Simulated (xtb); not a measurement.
Run report: Cu$_{3}$H$_{3}$, energy and gradient calculation

- system: Cu$_{3}$H$_{3}$ ((CuH)3 ring), multiplicity 3
- method: GFN2-xTB (xtb 6.7.1)

The geometry is that of the parent species in another charge or spin state. The geometry comes from this level: GFN2-xTB.

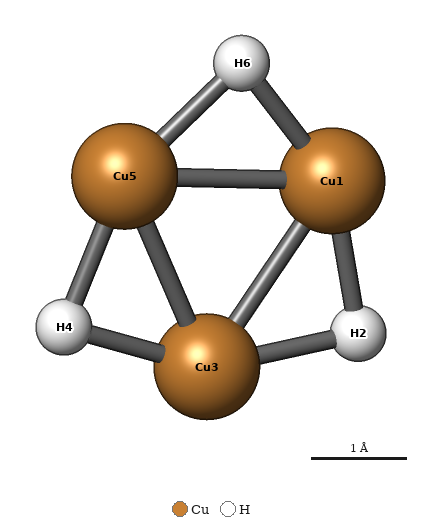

*The input geometry (ball-and-stick view, seen at a tilt; atoms are numbered from 1 in the order of the input). Sticks mark near contacts.*

Summary:

- outcome: converged
- electrons treated: 36
- total energy: −13.075575 hartree
- dispersion energy: −0.003814 hartree
- basis functions: 33
- largest force: 1.436 eV/Å
- dipole moment: 5.51 D
- hardware: 1 thread of AMD EPYC (Zen 5), 450 GiB of memory available, shared host
- peak memory: 0.067 GiB

The input (struc.tmol):
```
$coord
      1.126409051106      2.282694672242      0.381554601823  cu
     -2.042359303712      3.002774812030      0.396823588910  h
     -2.566588227944     -0.167221864768     -0.102990073792  cu
     -1.599294116532     -3.239557495446     -0.543201774524  h
      1.439631156262     -2.115661780086     -0.277544075924  cu
      3.642201440820      0.236990553289      0.145357733506  h
$end
```

Launched with:
```bash
xtb struc.tmol --grad --gfn 2 --uhf 2 | tee struc.out
```

The program's output:
```
* xtb version 6.7.1
   ID    Z sym.   atoms
    1   29 cu     1, 3, 5
    2    1 h      2, 4, 6

           -------------------------------------------------
          |                Calculation Setup                |
           -------------------------------------------------

          program call               : xtb struc.tmol --grad --gfn 2 --uhf 2
          coordinate file            : struc.tmol
          omp threads                :                     1

molecular fragmentation (1/2 indicates fragments):
111112
# atoms in fragment 1/2:     5     1
 fragment masses (1/2) :      192.65        1.01
CMA distance (Bohr)    :   3.672
constraining FC (au)   :  0.0500

           -------------------------------------------------
          |                 G F N 2 - x T B                 |
           -------------------------------------------------

      * Hamiltonian:
        H0-scaling (s, p, d)           1.850000    2.230000    2.230000
        zeta-weighting                 0.500000
      * Dispersion:
        s8                             2.700000
        a1                             0.520000
        a2                             5.000000
        s9                             5.000000
      * Repulsion:
        kExp                           1.500000    1.000000
        rExp                           1.000000
      * Coulomb:
        alpha                          2.000000
        third order                    shell-resolved
        anisotropic                    true
        a3                             3.000000
        a5                             4.000000
        cn-shift                       1.200000
        cn-exp                         4.000000
        max-rad                        5.000000

          ...................................................
          :                      SETUP                      :
          :.................................................:
          :  # basis functions                  33          :
          :  # atomic orbitals                  30          :
          :  # shells                           12          :
          :  # electrons                        36          :
          :  max. iterations                   250          :
          :  Hamiltonian                  GFN2-xTB          :
          :  restarted?                      false          :
          :  GBSA solvation                  false          :
          :  PC potential                    false          :
          :  electronic temp.          300.0000000     K    :
          :  accuracy                    1.0000000          :
          :  -> integral cutoff          0.2500000E+02      :
          :  -> integral neglect         0.1000000E-07      :
          :  -> SCF convergence          0.1000000E-05 Eh   :
          :  -> wf. convergence          0.1000000E-03 e    :
          :  Broyden damping             0.4000000          :
          :  net charge                          0          :
          :  unpaired electrons                  2          :
          ...................................................

 iter      E             dE          RMSdq      gap      omega  full diag
   1    -13.0100386 -0.130100E+02  0.975E+00    0.00       0.0  T
   2    -13.0312357 -0.211971E-01  0.809E+00    0.00       1.0  T
   3    -12.9598583  0.713774E-01  0.758E+00    0.11       1.0  T
   4    -12.9928014 -0.329432E-01  0.789E+00    0.23       1.0  T
   5    -12.9245170  0.682844E-01  0.695E+00    0.39       1.0  T
   6    -12.9242342  0.282809E-03  0.753E+00    0.19       1.0  T
   7    -12.9683515 -0.441173E-01  0.554E+00    0.36       1.0  T
   8    -13.0384987 -0.701472E-01  0.399E+00    0.38       1.0  T
   9    -13.0454801 -0.698140E-02  0.384E+00    0.36       1.0  T
  10    -12.9460183  0.994618E-01  0.641E+00    0.23       1.0  T
  11    -12.9821239 -0.361056E-01  0.579E+00    0.24       1.0  T
  12    -12.9881934 -0.606954E-02  0.575E+00    0.22       1.0  T
  13    -13.0288107 -0.406172E-01  0.502E+00    0.21       1.0  T
  14    -12.9981704  0.306403E-01  0.554E+00    0.19       1.0  T
  15    -13.0053514 -0.718105E-02  0.548E+00    0.22       1.0  T
  16    -13.0677660 -0.624145E-01  0.418E+00    0.33       1.0  T
  17    -13.0423942  0.253717E-01  0.451E+00    0.50       1.0  T
  18    -13.0464216 -0.402744E-02  0.444E+00    0.51       1.0  T
  19    -13.0432248  0.319687E-02  0.452E+00    0.46       1.0  T
  20    -13.0470057 -0.378094E-02  0.452E+00    0.41       1.0  T
  21    -13.0717785 -0.247728E-01  0.414E+00    0.38       1.0  T
  22    -13.0562474  0.155311E-01  0.454E+00    0.38       1.0  T
  23    -13.0608349 -0.458748E-02  0.441E+00    0.31       1.0  T
  24    -13.0526433  0.819155E-02  0.460E+00    0.33       1.0  T
  25    -13.0642010 -0.115577E-01  0.448E+00    0.42       1.0  T
  26    -13.0646861 -0.485121E-03  0.445E+00    0.40       1.0  T
  27    -13.0696924 -0.500625E-02  0.434E+00    0.56       1.0  T
  28    -13.0717813 -0.208892E-02  0.397E+00    0.69       1.0  T
  29    -13.0816335 -0.985225E-02  0.306E+00    2.15       1.0  T
  30    -13.0817520 -0.118467E-03  0.292E+00    2.31       1.0  T
  31    -13.0799170  0.183503E-02  0.340E+00    2.80       1.0  T
  32    -13.0801267 -0.209730E-03  0.344E+00    2.83       1.0  T
  33    -13.0808628 -0.736108E-03  0.309E+00    2.73       1.0  T
  34    -13.0815929 -0.730070E-03  0.247E+00    2.48       1.0  T
  35    -13.0784020  0.319088E-02  0.247E+00    2.20       1.0  T
  36    -13.0779257  0.476272E-03  0.245E+00    2.12       1.0  T
  37    -13.0820891 -0.416333E-02  0.225E+00    2.31       1.0  T
  38    -13.0819907  0.984055E-04  0.228E+00    2.26       1.0  T
  39    -13.0809839  0.100675E-02  0.229E+00    2.38       1.0  T
  40    -13.0805446  0.439292E-03  0.226E+00    2.53       1.0  T
  41    -13.0808741 -0.329485E-03  0.216E+00    2.62       1.0  T
  42    -13.0826894 -0.181530E-02  0.141E+00    2.23       1.0  T
  43    -13.0802514  0.243796E-02  0.142E+00    2.09       1.0  T
  44    -13.0812284 -0.976943E-03  0.129E+00    2.21       1.0  T
  45    -13.0683718  0.128566E-01  0.196E+00    2.08       1.0  T
  46    -13.0693971 -0.102532E-02  0.192E+00    2.09       1.0  T
  47    -13.0805979 -0.112008E-01  0.122E+00    2.25       1.0  T
  48    -13.0823366 -0.173864E-02  0.868E-01    2.44       1.0  T
  49    -13.0831400 -0.803466E-03  0.734E-01    2.57       1.0  T
  50    -13.0833110 -0.170995E-03  0.725E-01    2.61       1.0  T
  51    -13.0834021 -0.910594E-04  0.727E-01    2.63       1.0  T
  52    -13.0833997  0.236278E-05  0.718E-01    2.62       1.0  T
  53    -13.0837360 -0.336322E-03  0.589E-01    2.59       1.0  T
  54    -13.0838095 -0.734363E-04  0.487E-01    2.55       1.0  T
  55    -13.0830045  0.804933E-03  0.664E-01    2.52       1.0  T
  56    -13.0831504 -0.145884E-03  0.650E-01    2.51       1.0  T
  57    -13.0834162 -0.265784E-03  0.524E-01    2.56       1.0  T
  58    -13.0834207 -0.450468E-05  0.492E-01    2.61       1.0  T
  59    -13.0834698 -0.491174E-04  0.484E-01    2.61       1.0  T
  60    -13.0835212 -0.514160E-04  0.471E-01    2.60       1.0  T
  61    -13.0836117 -0.904583E-04  0.442E-01    2.60       1.0  T
  62    -13.0837307 -0.118965E-03  0.396E-01    2.60       1.0  T
  63    -13.0839225 -0.191861E-03  0.318E-01    2.60       1.0  T
  64    -13.0840533 -0.130739E-03  0.256E-01    2.61       1.0  T
  65    -13.0841270 -0.737386E-04  0.218E-01    2.62       1.0  T
  66    -13.0841980 -0.709591E-04  0.179E-01    2.62       1.0  T
  67    -13.0842684 -0.703833E-04  0.134E-01    2.62       1.0  T
  68    -13.0843107 -0.423622E-04  0.101E-01    2.61       1.0  T
  69    -13.0843305 -0.197560E-04  0.802E-02    2.61       1.0  T
  70    -13.0843406 -0.101287E-04  0.641E-02    2.61       1.0  T
  71    -13.0843468 -0.620536E-05  0.475E-02    2.61       1.0  T
  72    -13.0843499 -0.311990E-05  0.355E-02    2.61       1.2  T
  73    -13.0843514 -0.148817E-05  0.286E-02    2.61       1.4  T
  74    -13.0843522 -0.826936E-06  0.244E-02    2.61       1.7  T
  75    -13.0843529 -0.639896E-06  0.210E-02    2.61       1.9  T
  76    -13.0843537 -0.833702E-06  0.148E-02    2.61       2.8  T
  77    -13.0843542 -0.473694E-06  0.698E-03    2.61       5.8  T
  78    -13.0843543 -0.101243E-06  0.203E-03    2.61      20.1  T
  79    -13.0843543 -0.951926E-08  0.104E-03    2.61      39.2  T
  80    -13.0843543 -0.339952E-08  0.579E-04    2.61      70.5  T
  81    -13.0843543 -0.433271E-09  0.563E-04    2.61      72.5  T

   *** convergence criteria satisfied after 81 iterations ***

         #    Occupation            Energy/Eh            Energy/eV
      -------------------------------------------------------------
         1        2.0000           -0.6326411             -17.2150
       ...           ...                  ...                  ...
        13        2.0000           -0.3988177             -10.8524
        14        1.9974           -0.3893666             -10.5952
        15        1.9879           -0.3878888             -10.5550
        16        1.9622           -0.3867855             -10.5250
        17        1.9559           -0.3866325             -10.5208
        18        1.0966           -0.3815851             -10.3835
        19        1.0000           -0.2296232              -6.2484 (HOMO)
        20                         -0.1337796              -3.6403 (LUMO)
        21                         -0.1146428              -3.1196
        22                         -0.0913766              -2.4865
        23                         -0.0784810              -2.1356
        24                         -0.0780249              -2.1232
       ...                                ...                  ...
        30                          1.0369773              28.2176
      -------------------------------------------------------------
                  HL-Gap            0.0958435 Eh            2.6080 eV
             Fermi-level           -0.2827054 Eh           -7.6928 eV

 transition dipole moment (au) for excitation:          18          19
     X       Y       Z
   0.0603   0.1219   0.0200  total (au/Debye):    0.138   0.350
 dE (eV)             :    4.135
 oscillator strength :  0.27094E-02

 SCC (total)                   0 d,  0 h,  0 min,  0.016 sec
 SCC setup                      ...        0 min,  0.000 sec (  0.342%)
 Dispersion                     ...        0 min,  0.000 sec (  0.126%)
 classical contributions        ...        0 min,  0.000 sec (  0.073%)
 integral evaluation            ...        0 min,  0.001 sec (  3.621%)
 iterations                     ...        0 min,  0.014 sec ( 83.333%)
 molecular gradient             ...        0 min,  0.001 sec (  5.572%)
 printout                       ...        0 min,  0.001 sec (  6.859%)

         :::::::::::::::::::::::::::::::::::::::::::::::::::::
         ::                     SUMMARY                     ::
         :::::::::::::::::::::::::::::::::::::::::::::::::::::
         :: total energy             -13.075574954445 Eh    ::
         :: gradient norm              0.031149718799 Eh/a0 ::
         :: HOMO-LUMO gap              2.608034640328 eV    ::
         ::.................................................::
         :: SCC energy               -13.084354002944 Eh    ::
         :: -> isotropic ES           -0.021104812867 Eh    ::
         :: -> anisotropic ES          0.000848295244 Eh    ::
         :: -> anisotropic XC         -0.119237260711 Eh    ::
         :: -> dispersion             -0.003813611435 Eh    ::
         :: repulsion energy           0.008779048498 Eh    ::
         :: add. restraining           0.000000000000 Eh    ::
         :: total charge               0.000000000005 e     ::
         :::::::::::::::::::::::::::::::::::::::::::::::::::::

           -------------------------------------------------
          |                Property Printout                |
           -------------------------------------------------

    * Orbital Energies and Occupations

         #    Occupation            Energy/Eh            Energy/eV
      -------------------------------------------------------------
         1        2.0000           -0.6326411             -17.2150
       ...           ...                  ...                  ...
         7        2.0000           -0.4169321             -11.3453
         8        2.0000           -0.4157588             -11.3134
         9        2.0000           -0.4131865             -11.2434
        10        2.0000           -0.4123970             -11.2219
        11        2.0000           -0.4046151             -11.0101
        12        2.0000           -0.4021462             -10.9430
        13        2.0000           -0.3988177             -10.8524
        14        1.9974           -0.3893666             -10.5952
        15        1.9879           -0.3878888             -10.5550
        16        1.9622           -0.3867855             -10.5250
        17        1.9559           -0.3866325             -10.5208
        18        1.0966           -0.3815851             -10.3835
        19        1.0000           -0.2296232              -6.2484 (HOMO)
        20                         -0.1337796              -3.6403 (LUMO)
        21                         -0.1146428              -3.1196
        22                         -0.0913766              -2.4865
        23                         -0.0784810              -2.1356
        24                         -0.0780249              -2.1232
        25                         -0.0776639              -2.1133
        26                          0.1261615               3.4330
        27                          0.3053101               8.3079
        28                          0.3342678               9.0959
        29                          0.9967028              27.1217
        30                          1.0369773              28.2176
      -------------------------------------------------------------
                  HL-Gap            0.0958435 Eh            2.6080 eV
             Fermi-level           -0.2827054 Eh           -7.6928 eV

     #   Z          covCN         q      C6AA      α(0)
     1  29 cu       2.949    -0.250   153.675    28.228
     2   1 h        1.171    -0.031     3.629     2.974
     3  29 cu       2.947     0.197   146.187    27.531
     4   1 h        1.171    -0.083     4.965     3.479
     5  29 cu       2.948     0.197   146.193    27.532
     6   1 h        1.171    -0.031     3.630     2.975

 Mol. C6AA /au·bohr⁶  :       1795.727766
 Mol. C8AA /au·bohr⁸  :     123320.923724
 Mol. α(0) /au        :         92.718426

Wiberg/Mayer (AO) data.
largest (>0.10) Wiberg bond orders for each atom

 ---------------------------------------------------------------------------
     #   Z sym  total        # sym  WBO       # sym  WBO       # sym  WBO
 ---------------------------------------------------------------------------
     1  29 cu   1.797 --     2 h    0.458     6 h    0.457     5 cu   0.430
                             3 cu   0.430
     2   1 h    0.998 --     1 cu   0.458     3 cu   0.439
     3  29 cu   1.551 --     2 h    0.439     4 h    0.438     1 cu   0.430
                             5 cu   0.226
     4   1 h    0.992 --     5 cu   0.439     3 cu   0.438
     5  29 cu   1.553 --     6 h    0.440     4 h    0.439     1 cu   0.430
                             3 cu   0.226
     6   1 h    0.998 --     1 cu   0.457     5 cu   0.440
 ---------------------------------------------------------------------------

Topologies differ in total number of bonds
Writing topology from bond orders to xtbtopo.mol

molecular dipole:
                 x           y           z       tot (Debye)
 q only:       -0.422      -0.852      -0.142
   full:       -0.949      -1.921      -0.320       5.507
molecular quadrupole (traceless):
                xx          xy          yy          xz          yz          zz
 q only:        1.449      -2.139      -1.861      -0.296      -0.423       0.412
  q+dip:        2.709      -4.772      -4.654      -0.706      -1.175       1.945
   full:        1.288      -6.021      -7.891      -1.083      -2.442       6.603

           -------------------------------------------------
          | TOTAL ENERGY              -13.075574954445 Eh   |
          | GRADIENT NORM               0.031149718799 Eh/α |
          | HOMO-LUMO GAP               2.608034640328 eV   |
           -------------------------------------------------

------------------------------------------------------------------------
------------------------------------------------------------------------
 total:
 *  cpu-time:     0 d,  0 h,  0 min,  0.023 sec
 * ratio c/w:     1.000 speedup
 SCF:
 *  cpu-time:     0 d,  0 h,  0 min,  0.016 sec
 * ratio c/w:     1.000 speedup
```

Standard error:
```
normal termination of xtb
```

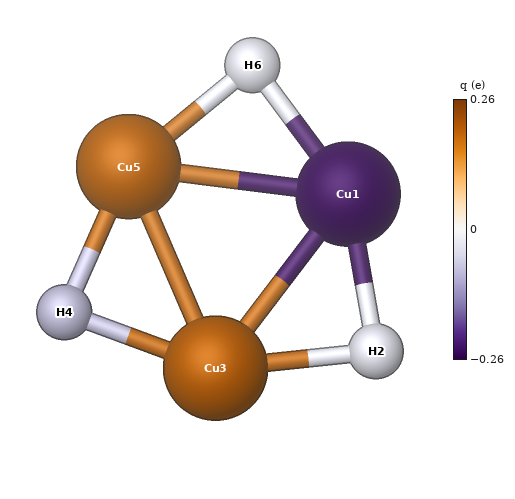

*Mulliken charges, as the colour of each atom (ball-and-stick view, seen at a tilt; atoms are numbered from 1 in the order of the input).*

By element: Cu −0.25 to +0.20 and H −0.08 to −0.03 e.
